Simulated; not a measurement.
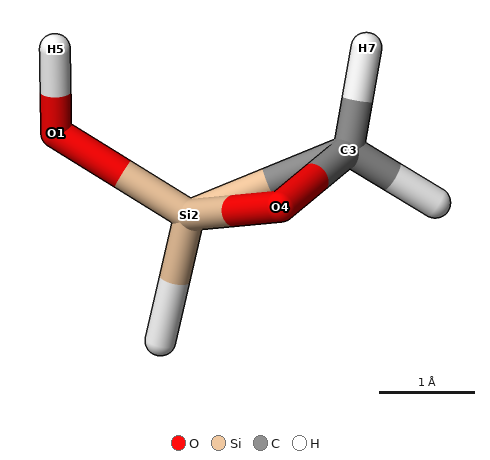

**Figure 1.** The input geometry (stick view, seen at a tilt; atoms are numbered from 1 in the order of the input).

**Run report: CH4O2Si, nudged elastic band**

- system: CH4O2Si
- method: RKS B3LYP/def2-SVP

It belongs to a series of runs on one base structure; here: band between the two ends. Figures and captions count atoms from 1; the log counts them from 0 in places.

Input
```yaml
crystal:
  periodic: [false, false, false]
  atoms:
    - { symbol: O, position_ang: [-1.414282, 1.231708, -0.536273] }
    - { symbol: Si, position_ang: [0.01445, 0.71542, 0.108405] }
    - { symbol: C, position_ang: [0.510518, -1.016009, 0.365721] }
    - { symbol: O, position_ang: [1.046761, -0.236528, -0.800196] }
    - { symbol: H, position_ang: [-1.896679, 0.62906, -1.116121] }
    - { symbol: H, position_ang: [0.560392, 1.861671, 0.851547] }
    - { symbol: H, position_ang: [-0.11681, -1.864633, 0.053924] }
    - { symbol: H, position_ang: [1.295649, -1.320689, 1.073003] }
basis:
  gaussian: { orbitals: def2-SVP }
hamiltonian:
  xc: b3lyp
neb:
  order_check: false
  images: 7
  f_tol: 0.05
  max_iterations: 60
  optimiser: fire
  climbing: immediate
  final_atoms:
    - { symbol: O, position_ang: [-1.14085063, 1.2285733, -0.74338894] }
    - { symbol: Si, position_ang: [-0.1089922, 0.48844577, 0.32051] }
    - { symbol: C, position_ang: [-0.03617317, -1.20781379, 0.94363402] }
    - { symbol: O, position_ang: [1.12475884, -0.39790219, -0.52752459] }
    - { symbol: H, position_ang: [-1.65211314, 0.66280538, -1.3354951] }
    - { symbol: H, position_ang: [0.41975896, 1.60230652, 1.13274403] }
    - { symbol: H, position_ang: [-0.59551541, -1.92213754, 0.30757987] }
    - { symbol: H, position_ang: [1.98912576, -0.45427745, -0.09804929] }
  initial_path:
    images:
      - { positions_ang: [[-1.414282, 1.231708, -0.536273], [0.01445, 0.71542, 0.108405], [0.510518, -1.016009, 0.365721], [1.046761, -0.236528, -0.800196], [-1.896679, 0.62906, -1.116121], [0.560392, 1.861671, 0.851547], [-0.11681, -1.864633, 0.053924], [1.295649, -1.320689, 1.073003]] }
      - { positions_ang: [[-1.40753737, 1.21526357, -0.54278116], [-0.00233161, 0.71097532, 0.13604096], [0.47107985, -1.02388414, 0.43616754], [1.02703796, -0.26710684, -0.72872332], [-1.84273497, 0.65310385, -1.17659508], [0.53859204, 1.85218423, 0.87230787], [-0.14930281, -1.87090024, 0.1225254], [1.36519592, -1.26963575, 0.8810678]] }
      - { positions_ang: [[-1.40079273, 1.19881914, -0.54928933], [-0.01911322, 0.70653065, 0.16367691], [0.43164169, -1.03175928, 0.50661409], [1.00731491, -0.29768569, -0.65725065], [-1.78879095, 0.67714771, -1.23706916], [0.51679207, 1.84269746, 0.89306873], [-0.18179563, -1.87716748, 0.1911268], [1.43474285, -1.2185825, 0.6891326]] }
      - { positions_ang: [[-1.3940481, 1.18237471, -0.55579749], [-0.03589483, 0.70208597, 0.19131287], [0.39220354, -1.03963443, 0.57706063], [0.98759187, -0.32826453, -0.58577797], [-1.73484692, 0.70119156, -1.29754325], [0.49499211, 1.83321069, 0.9138296], [-0.21428844, -1.88343472, 0.2597282], [1.50428977, -1.16752925, 0.4971974]] }
      - { positions_ang: [[-1.38730346, 1.16593028, -0.56230565], [-0.05267644, 0.69764129, 0.21894883], [0.35276539, -1.04750957, 0.64750718], [0.96786883, -0.35884337, -0.5143053], [-1.68090289, 0.72523541, -1.35801733], [0.47319214, 1.82372391, 0.93459047], [-0.24678126, -1.88970195, 0.3283296], [1.57383669, -1.11647601, 0.3052622]] }
      - { positions_ang: [[-1.32569025, 1.18159104, -0.60757647], [-0.06675538, 0.64534241, 0.24433912], [0.25553075, -1.08758562, 0.72153889], [1.00709133, -0.36860808, -0.51761012], [-1.67370545, 0.7096279, -1.35238677], [0.45983385, 1.76836957, 0.98412886], [-0.3339648, -1.89781085, 0.32314217], [1.67765896, -0.95092637, 0.20443433]] }
      - { positions_ang: [[-1.26407705, 1.19725179, -0.65284729], [-0.08083432, 0.59304353, 0.26972941], [0.15829611, -1.12766168, 0.7955706], [1.04631383, -0.37837278, -0.52091495], [-1.66650802, 0.69402039, -1.34675621], [0.44647555, 1.71301522, 1.03366725], [-0.42114834, -1.90591975, 0.31795474], [1.78148123, -0.78537673, 0.10360645]] }
      - { positions_ang: [[-1.20246384, 1.21291255, -0.69811812], [-0.09491326, 0.54074465, 0.29511971], [0.06106147, -1.16773773, 0.86960231], [1.08553634, -0.38813749, -0.52421977], [-1.65931058, 0.67841289, -1.34112566], [0.43311726, 1.65766087, 1.08320564], [-0.50833187, -1.91402864, 0.3127673], [1.88530349, -0.61982709, 0.00277858]] }
      - { positions_ang: [[-1.14085063, 1.2285733, -0.74338894], [-0.1089922, 0.48844577, 0.32051], [-0.03617317, -1.20781379, 0.94363402], [1.12475884, -0.39790219, -0.52752459], [-1.65211314, 0.66280538, -1.3354951], [0.41975896, 1.60230652, 1.13274403], [-0.59551541, -1.92213754, 0.30757987], [1.98912576, -0.45427745, -0.09804929]] }
```

Launched with:
```bash
dft run input.yaml --threads 1 --pin off --max-ram 2048MiB --backend cpu --events-out ev --progress --plain --runs-dir out
```

Output
```
Engine: dft, aarch64-unknown-linux-gnu
Functional definition: B3LYP
  parameter a0 = 0.2
  parameter ax = 0.72
  parameter ac = 0.81
  exchange = (1 - a0 - ax)*slater_x + ax*b88_x + a0*exact_x
  correlation = (1 - ac)*vwn_rpa_c + ac*lyp_c
831 factors; integrals over basis functions are off by at most 2.9e-4 eV
mean field evaluation 1: about -13059.8827 eV, gradient 6.6e1 eV
mean field evaluation 2: about -13045.6478 eV, gradient 1.1e2 eV
mean field evaluation 4: about -13068.1360 eV, gradient 6.2e0 eV
mean field evaluation 8: about -13068.2124 eV, gradient 9.0e-2 eV
mean field -13068.21242616 eV, -480.2479487087 hartree, gradient 1.6e-5 eV, S^2 0.000000; 0 other end points of the search recorded, 0 dependent functions left out
the calculation of the forces begins
reference -13068.21263177 eV, -480.2479562648 hartree; 20, 20 occupied and 60, 60 virtual orbitals, 831 factors
833 factors; integrals over basis functions are off by at most 1.3e-3 eV
mean field evaluation 16: about -13058.0857 eV, gradient 6.4e1 eV
mean field evaluation 32: about -13065.7342 eV, gradient 7.3e-5 eV
mean field -13065.73423637 eV, -480.1568769138 hartree, gradient 7.3e-5 eV, S^2 0.000000; 0 other end points of the search recorded, 0 dependent functions left out
[... from here on the field's lines of each further geometry are left out, up to the last ...]
NEB iter   1: max|band force component| = 7.080e0 eV/Å  barrier→ = 3.8003 eV  barrier← = 1.3221 eV  CI = image 5  Δτ_max = 0.1118 Å  (226 SCF iters)
NEB iter   2: max|band force component| = 2.812e0 eV/Å  barrier→ = 3.3535 eV  barrier← = 0.8753 eV  CI = image 5  Δτ_max = 0.0473 Å  (199 SCF iters)
NEB iter   3: max|band force component| = 1.721e0 eV/Å  barrier→ = 3.1973 eV  barrier← = 0.7191 eV  CI = image 5  Δτ_max = 0.0759 Å  (185 SCF iters)
NEB iter   4: max|band force component| = 9.536e-1 eV/Å  barrier→ = 3.0514 eV  barrier← = 0.5732 eV  CI = image 5  Δτ_max = 0.0164 Å  (194 SCF iters)
NEB iter   5: max|band force component| = 7.705e-1 eV/Å  barrier→ = 3.0193 eV  barrier← = 0.5412 eV  CI = image 5  Δτ_max = 0.0132 Å  (190 SCF iters)
NEB iter   6: max|band force component| = 5.970e-1 eV/Å  barrier→ = 2.9966 eV  barrier← = 0.5184 eV  CI = image 5  Δτ_max = 0.0109 Å  (187 SCF iters)
NEB iter   7: max|band force component| = 4.889e-1 eV/Å  barrier→ = 2.9795 eV  barrier← = 0.5013 eV  CI = image 5  Δτ_max = 0.0205 Å  (188 SCF iters)
NEB iter   8: max|band force component| = 3.903e-1 eV/Å  barrier→ = 2.9533 eV  barrier← = 0.4751 eV  CI = image 5  Δτ_max = 0.0276 Å  (183 SCF iters)
NEB iter   9: max|band force component| = 3.108e-1 eV/Å  barrier→ = 2.9295 eV  barrier← = 0.4513 eV  CI = image 5  Δτ_max = 0.0310 Å  (185 SCF iters)
NEB iter  10: max|band force component| = 2.314e-1 eV/Å  barrier→ = 2.9165 eV  barrier← = 0.4383 eV  CI = image 5  Δτ_max = 0.0310 Å  (186 SCF iters)
NEB iter  11: max|band force component| = 3.179e-1 eV/Å  barrier→ = 2.9159 eV  barrier← = 0.4377 eV  CI = image 5  Δτ_max = 0.0014 Å  (185 SCF iters)
NEB iter  12: max|band force component| = 3.039e-1 eV/Å  barrier→ = 2.9154 eV  barrier← = 0.4372 eV  CI = image 5  Δτ_max = 0.0026 Å  (143 SCF iters)
NEB iter  13: max|band force component| = 2.766e-1 eV/Å  barrier→ = 2.9143 eV  barrier← = 0.4361 eV  CI = image 5  Δτ_max = 0.0038 Å  (151 SCF iters)
NEB iter  14: max|band force component| = 2.421e-1 eV/Å  barrier→ = 2.9129 eV  barrier← = 0.4347 eV  CI = image 5  Δτ_max = 0.0048 Å  (164 SCF iters)
NEB iter  15: max|band force component| = 2.104e-1 eV/Å  barrier→ = 2.9113 eV  barrier← = 0.4331 eV  CI = image 5  Δτ_max = 0.0054 Å  (166 SCF iters)
NEB iter  16: max|band force component| = 1.784e-1 eV/Å  barrier→ = 2.9097 eV  barrier← = 0.4315 eV  CI = image 5  Δτ_max = 0.0058 Å  (168 SCF iters)
NEB iter  17: max|band force component| = 1.739e-1 eV/Å  barrier→ = 2.9080 eV  barrier← = 0.4298 eV  CI = image 5  Δτ_max = 0.0065 Å  (172 SCF iters)
NEB iter  18: max|band force component| = 1.777e-1 eV/Å  barrier→ = 2.9062 eV  barrier← = 0.4280 eV  CI = image 5  Δτ_max = 0.0084 Å  (174 SCF iters)
NEB iter  19: max|band force component| = 1.577e-1 eV/Å  barrier→ = 2.9044 eV  barrier← = 0.4262 eV  CI = image 5  Δτ_max = 0.0104 Å  (177 SCF iters)
NEB iter  20: max|band force component| = 1.412e-1 eV/Å  barrier→ = 2.9027 eV  barrier← = 0.4246 eV  CI = image 5  Δτ_max = 0.0013 Å  (176 SCF iters)
NEB iter  21: max|band force component| = 1.279e-1 eV/Å  barrier→ = 2.9026 eV  barrier← = 0.4244 eV  CI = image 5  Δτ_max = 0.0024 Å  (142 SCF iters)
NEB iter  22: max|band force component| = 1.081e-1 eV/Å  barrier→ = 2.9025 eV  barrier← = 0.4243 eV  CI = image 5  Δτ_max = 0.0034 Å  (152 SCF iters)
NEB iter  23: max|band force component| = 1.003e-1 eV/Å  barrier→ = 2.9023 eV  barrier← = 0.4241 eV  CI = image 5  Δτ_max = 0.0041 Å  (158 SCF iters)
NEB iter  24: max|band force component| = 1.036e-1 eV/Å  barrier→ = 2.9020 eV  barrier← = 0.4238 eV  CI = image 5  Δτ_max = 0.0045 Å  (166 SCF iters)
NEB iter  25: max|band force component| = 1.156e-1 eV/Å  barrier→ = 2.9016 eV  barrier← = 0.4235 eV  CI = image 5  Δτ_max = 0.0052 Å  (167 SCF iters)
NEB iter  26: max|band force component| = 1.065e-1 eV/Å  barrier→ = 2.9010 eV  barrier← = 0.4228 eV  CI = image 5  Δτ_max = 0.0064 Å  (164 SCF iters)
NEB iter  27: max|band force component| = 8.243e-2 eV/Å  barrier→ = 2.9001 eV  barrier← = 0.4219 eV  CI = image 5  Δτ_max = 0.0009 Å  (169 SCF iters)
NEB iter  28: max|band force component| = 7.822e-2 eV/Å  barrier→ = 2.9000 eV  barrier← = 0.4219 eV  CI = image 5  Δτ_max = 0.0017 Å  (138 SCF iters)
NEB iter  29: max|band force component| = 8.352e-2 eV/Å  barrier→ = 2.8999 eV  barrier← = 0.4217 eV  CI = image 5  Δτ_max = 0.0025 Å  (144 SCF iters)
NEB iter  30: max|band force component| = 7.930e-2 eV/Å  barrier→ = 2.8997 eV  barrier← = 0.4215 eV  CI = image 5  Δτ_max = 0.0033 Å  (145 SCF iters)
NEB iter  31: max|band force component| = 6.471e-2 eV/Å  barrier→ = 2.8994 eV  barrier← = 0.4212 eV  CI = image 5  Δτ_max = 0.0039 Å  (149 SCF iters)
NEB iter  32: max|band force component| = 6.503e-2 eV/Å  barrier→ = 2.8991 eV  barrier← = 0.4209 eV  CI = image 5  Δτ_max = 0.0043 Å  (158 SCF iters)
NEB iter  33: max|band force component| = 6.009e-2 eV/Å  barrier→ = 2.8987 eV  barrier← = 0.4205 eV  CI = image 5  Δτ_max = 0.0051 Å  (164 SCF iters)
NEB iter  34: max|band force component| = 6.832e-2 eV/Å  barrier→ = 2.8982 eV  barrier← = 0.4200 eV  CI = image 5  Δτ_max = 0.0058 Å  (164 SCF iters)
NEB iter  35: max|band force component| = 6.132e-2 eV/Å  barrier→ = 2.8976 eV  barrier← = 0.4194 eV  CI = image 5  Δτ_max = 0.0064 Å  (165 SCF iters)
NEB iter  36: max|band force component| = 7.735e-2 eV/Å  barrier→ = 2.8971 eV  barrier← = 0.4189 eV  CI = image 5  Δτ_max = 0.0077 Å  (167 SCF iters)
NEB iter  37: max|band force component| = 7.227e-2 eV/Å  barrier→ = 2.8966 eV  barrier← = 0.4184 eV  CI = image 5  Δτ_max = 0.0089 Å  (170 SCF iters)
NEB iter  38: max|band force component| = 5.326e-2 eV/Å  barrier→ = 2.8961 eV  barrier← = 0.4180 eV  CI = image 5  Δτ_max = 0.0106 Å  (173 SCF iters)
NEB iter  39: max|band force component| = 9.395e-2 eV/Å  barrier→ = 2.8957 eV  barrier← = 0.4175 eV  CI = image 5  Δτ_max = 0.0030 Å  (180 SCF iters)
NEB iter  40: max|band force component| = 1.843e-1 eV/Å  barrier→ = 2.8956 eV  barrier← = 0.4175 eV  CI = image 5  Δτ_max = 0.0015 Å  (152 SCF iters)
the calculation of the forces begins
reference -13065.67597288 eV, -480.1547357702 hartree; 20, 20 occupied and 60, 60 virtual orbitals, 833 factors
833 factors; integrals over basis functions are off by at most 8.0e-4 eV
mean field evaluation 1728: about -13065.3168 eV, gradient 9.3e-5 eV
mean field -13065.31678654 eV, -480.1415359157 hartree, gradient 2.0e-5 eV, S^2 0.000000; 1 other end points of the search recorded, 0 dependent functions left out
the calculation of the forces begins
reference -13065.31699159 eV, -480.1415434511 hartree; 20, 20 occupied and 60, 60 virtual orbitals, 833 factors
NEB iter  41: max|band force component| = 4.838e-2 eV/Å  barrier→ = 2.8956 eV  barrier← = 0.4174 eV  CI = image 5  Δτ_max = 0.0000 Å  (329 SCF iters)
```

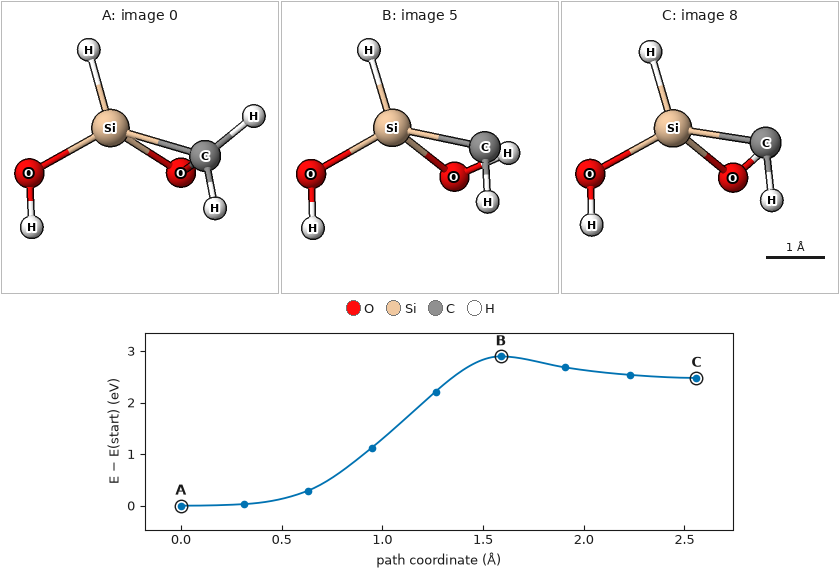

**Figure 2.** Images of the last band (counted from 0; ball-and-stick, seen at a tilt) above the energy along the path; the line is a cubic interpolation that uses the forces. The highest image is number 5, 2.896 eV above the start and 0.417 eV above the end (the climbing image); the end lies 2.478 eV above the start. The path is 2.56 Å long. The band converged in 41 iterations.

```
Total energy: -13065.31699159 eV, -480.1415434511 hartree
Atom 0 at    -1.266575     1.174594    -0.643572 Å, force    -0.000375    -0.010345     0.007061 eV/Å
Atom 1 at     0.000127     0.611026     0.253249 Å, force     0.006730     0.001345     0.001221 eV/Å
Atom 2 at     0.259368    -1.114144     0.817832 Å, force    -0.030425     0.004763     0.019306 eV/Å
Atom 3 at     1.166064    -0.230660    -0.678755 Å, force     0.007802     0.002231     0.008823 eV/Å
Atom 4 at    -1.661928     0.593383    -1.305076 Å, force     0.001256    -0.015102     0.009356 eV/Å
Atom 5 at     0.441403     1.768810     1.048417 Å, force     0.004538     0.006767    -0.006177 eV/Å
Atom 6 at    -0.403480    -1.862340     0.343116 Å, force    -0.009044     0.009179    -0.024043 eV/Å
Atom 7 at     1.465021    -0.940670     0.164798 Å, force     0.019518     0.001162    -0.015547 eV/Å
Dipole moment:    -0.350968    -0.053782    -0.101596 e Å
this run last wrote the band of iteration 41 to [file]
```

The last band as extended XYZ (Å, eV, eV/Å)
```
8
Properties=species:S:1:pos:R:3:forces:R:3 image=0 energy=-13068.21243
O    -1.4143    1.2317   -0.5363   -0.0045  -0.0042  -0.0071
Si    0.0144    0.7154    0.1084    0.0042  -0.0026   0.0088
C     0.5105   -1.0160    0.3657   -0.0048  -0.0084  -0.0061
O     1.0468   -0.2365   -0.8002    0.0016  -0.0024  -0.0056
H    -1.8967    0.6291   -1.1161    0.0039   0.0054   0.0055
H     0.5604    1.8617    0.8515   -0.0044   0.0083  -0.0006
H    -0.1168   -1.8646    0.0539    0.0024   0.0062   0.0023
H     1.2956   -1.3207    1.0730    0.0015  -0.0023   0.0026
8
Properties=species:S:1:pos:R:3:forces:R:3 image=1 energy=-13068.18144
O    -1.4445    1.2061   -0.5008   -0.0312   0.0081   0.0426
Si   -0.0065    0.7127    0.1447   -0.0074  -0.0022  -0.0194
C     0.5168   -1.0127    0.3814    0.0229  -0.0018  -0.0334
O     0.9254   -0.2535   -0.8519    0.0400  -0.0111   0.0165
H    -1.7620    0.6653   -1.2367   -0.0687   0.0274   0.0377
H     0.5339    1.8483    0.9116    0.0390   0.0190  -0.0804
H    -0.1580   -1.8585    0.1808    0.0666  -0.0147  -0.1184
H     1.3951   -1.3077    0.9709   -0.0614  -0.0248   0.1549
8
Properties=species:S:1:pos:R:3:forces:R:3 image=2 energy=-13067.91957
O    -1.4055    1.1912   -0.5417   -0.2690   0.0925   0.1990
Si    0.0099    0.7252    0.1652   -0.1088   0.1450  -0.0607
C     0.4733   -1.0067    0.4303    0.4176   0.1588  -0.7852
O     0.8985   -0.2296   -0.8563   -0.4466  -0.2601  -0.1303
H    -1.6860    0.6085   -1.2622   -0.0103   0.0984   0.0562
H     0.4889    1.8354    0.9991    0.0909   0.1411  -0.1209
H    -0.2443   -1.8408    0.3024    0.3360   0.1333  -0.3375
H     1.4651   -1.2832    0.7632   -0.0099  -0.5091   1.1794
8
Properties=species:S:1:pos:R:3:forces:R:3 image=3 energy=-13067.08859
O    -1.3588    1.1723   -0.5710   -0.4580   0.0635   0.2752
Si    0.0298    0.7005    0.1781    0.0298   0.4367  -0.2720
C     0.4015   -1.0343    0.5657    0.5147   0.4257  -1.4646
O     0.9810   -0.1810   -0.8299   -0.9278  -0.0446  -0.4732
H    -1.6810    0.5867   -1.2713    0.0836   0.0999   0.0726
H     0.4680    1.8137    1.0227    0.0521   0.1905   0.0121
H    -0.3078   -1.8568    0.3552    0.4487   0.0759  -0.2320
H     1.4673   -1.2011    0.5506    0.2569  -1.2475   2.0819
8
Properties=species:S:1:pos:R:3:forces:R:3 image=4 energy=-13065.99938
O    -1.3118    1.1662   -0.6065   -0.3309   0.0011   0.3237
Si    0.0283    0.6560    0.2077    0.2465   0.4587  -0.4196
C     0.3476   -1.0767    0.7061    0.7844   0.2972  -1.2911
O     1.0735   -0.1808   -0.7770   -0.8558   0.6214  -0.8583
H    -1.6802    0.5817   -1.2806    0.0507   0.0059  -0.0171
H     0.4611    1.7937    1.0247   -0.0014   0.1331   0.0707
H    -0.3597   -1.8608    0.3731    0.4024  -0.0203  -0.0206
H     1.4411   -1.0793    0.3525   -0.2958  -1.4970   2.2123
8
Properties=species:S:1:pos:R:3:forces:R:3 image=5 energy=-13065.31679
O    -1.2666    1.1746   -0.6436   -0.0004  -0.0103   0.0071
Si    0.0001    0.6110    0.2532    0.0067   0.0013   0.0012
C     0.2594   -1.1141    0.8178   -0.0304   0.0048   0.0193
O     1.1661   -0.2307   -0.6788    0.0078   0.0022   0.0088
H    -1.6619    0.5934   -1.3051    0.0013  -0.0151   0.0094
H     0.4414    1.7688    1.0484    0.0045   0.0068  -0.0062
H    -0.4035   -1.8623    0.3431   -0.0090   0.0092  -0.0240
H     1.4650   -0.9407    0.1648    0.0195   0.0012  -0.0155
8
Properties=species:S:1:pos:R:3:forces:R:3 image=6 energy=-13065.52899
O    -1.2204    1.1907   -0.6831    0.0793   0.0111  -0.0676
Si   -0.0369    0.5671    0.2887   -0.0612  -0.0834   0.0598
C     0.1333   -1.1427    0.9053   -0.2376  -0.0412   0.2034
O     1.1883   -0.2377   -0.6306    0.0173  -0.0366   0.0680
H    -1.6414    0.6078   -1.3273   -0.0028  -0.0142   0.0111
H     0.4119    1.7233    1.0889   -0.0062  -0.0590   0.0017
H    -0.4711   -1.8730    0.3318   -0.1486   0.0060   0.0280
H     1.6363   -0.8355    0.0263    0.3599   0.2173  -0.3044
8
Properties=species:S:1:pos:R:3:forces:R:3 image=7 energy=-13065.67577
O    -1.1759    1.2081   -0.7181    0.0364   0.0075  -0.0263
Si   -0.0736    0.5270    0.3114   -0.0287  -0.0314   0.0223
C     0.0386   -1.1748    0.9323   -0.0869  -0.0187   0.0401
O     1.1566   -0.2857   -0.6009   -0.0459  -0.0559   0.0165
H    -1.6404    0.6291   -1.3352    0.0070  -0.0094   0.0027
H     0.3963    1.6647    1.1265    0.0061  -0.0372   0.0116
H    -0.5500   -1.8948    0.3294   -0.0947  -0.0007   0.0242
H     1.8486   -0.6736   -0.0453    0.2066   0.1459  -0.0911
8
Properties=species:S:1:pos:R:3:forces:R:3 image=8 energy=-13065.73424
O    -1.1409    1.2286   -0.7434    0.0021   0.0019   0.0044
Si   -0.1090    0.4884    0.3205   -0.0031   0.0115  -0.0042
C    -0.0362   -1.2078    0.9436    0.0128   0.0054   0.0232
O     1.1248   -0.3979   -0.5275   -0.0002   0.0015   0.0005
H    -1.6521    0.6628   -1.3355    0.0004  -0.0023  -0.0046
H     0.4198    1.6023    1.1327   -0.0017  -0.0021  -0.0001
H    -0.5955   -1.9221    0.3076   -0.0142  -0.0153  -0.0148
H     1.9891   -0.4543   -0.0980    0.0039  -0.0006  -0.0045
```

Results in brief

| quantity | value |
| --- | --- |
| outcome | converged |
| highest image above the start | 2.896 eV |
| highest image above the end | 0.417 eV |
| hardware | 1 thread of Arm Neoverse V1, 24 GiB of memory available, shared host |
| wall time | 11 min |
| peak memory | 0.15 GiB |

Notes

Whether the highest image is a saddle point, and of what order, was not checked.
